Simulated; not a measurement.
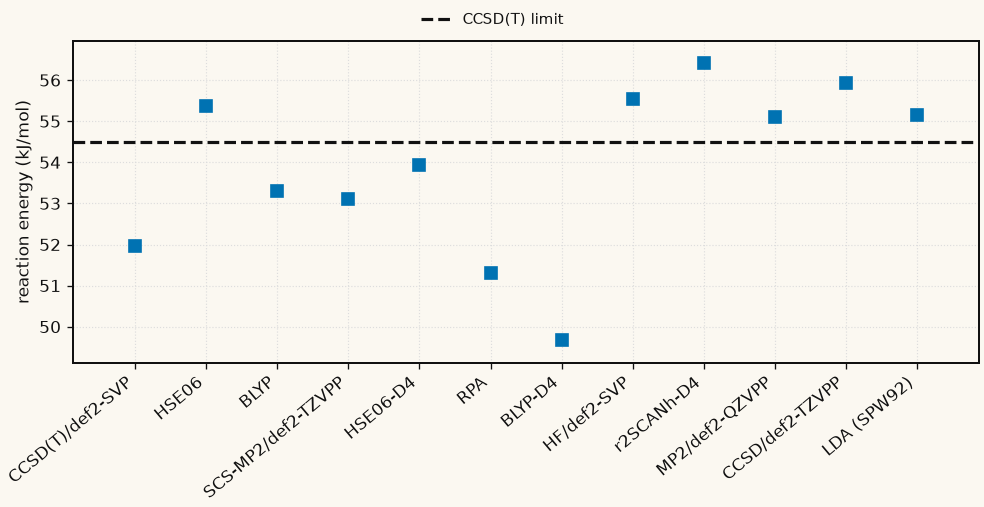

Electronic reaction energy of CH₆BClSi (C[SiH2]BCl) + SiNH₄SCl (N[SiH](S)Cl) → CH₆ClNSSi (CS[SiH](N)Cl) + BSiH₄Cl ([SiH3]BCl) (SMILES in brackets) at several levels (functionals in def2-TZVPP unless a basis is named), isolated molecules at PBE0-D4 triple-zeta geometries, minima by their frequencies, no zero-point or thermal terms. The line is frozen-core CCSD(T) at the basis limit (MP2 extrapolated from triple and quadruple zeta, plus CCSD(T) less MP2 in a smaller set). RPA holds a correlation term that converges slowly with the basis, so part of the distance to the limit is basis error. No dispersion term is added to HSE06 and BLYP. The distance of CCSD(T)/def2-SVP, SCS-MP2/def2-TZVPP, HF/def2-SVP, MP2/def2-QZVPP and CCSD/def2-TZVPP to the limit includes basis error.

**Which level comes closest to the line (CCSD(T) limit), and which misses most?**

Closest HSE06-D4 (53.9 kJ/mol), against 54.5 kJ/mol; farthest BLYP-D4 (49.7 kJ/mol).

**Give the values.**

| level | kJ/mol | less CCSD(T) limit |
| --- | --- | --- |
| CCSD(T)/def2-SVP | 52.0 | −2.5 |
| HSE06 | 55.4 | 0.9 |
| BLYP | 53.3 | −1.2 |
| SCS-MP2/def2-TZVPP | 53.1 | −1.4 |
| HSE06-D4 | 53.9 | −0.5 |
| RPA | 51.3 | −3.2 |
| BLYP-D4 | 49.7 | −4.8 |
| HF/def2-SVP | 55.5 | 1.0 |
| r2SCANh-D4 | 56.4 | 1.9 |
| MP2/def2-QZVPP | 55.1 | 0.6 |
| CCSD/def2-TZVPP | 55.9 | 1.4 |
| LDA (SPW92) | 55.2 | 0.7 |
| CCSD(T) limit | 54.5 | 0.0 |

Known limits of this run: one conformer of each flexible molecule.
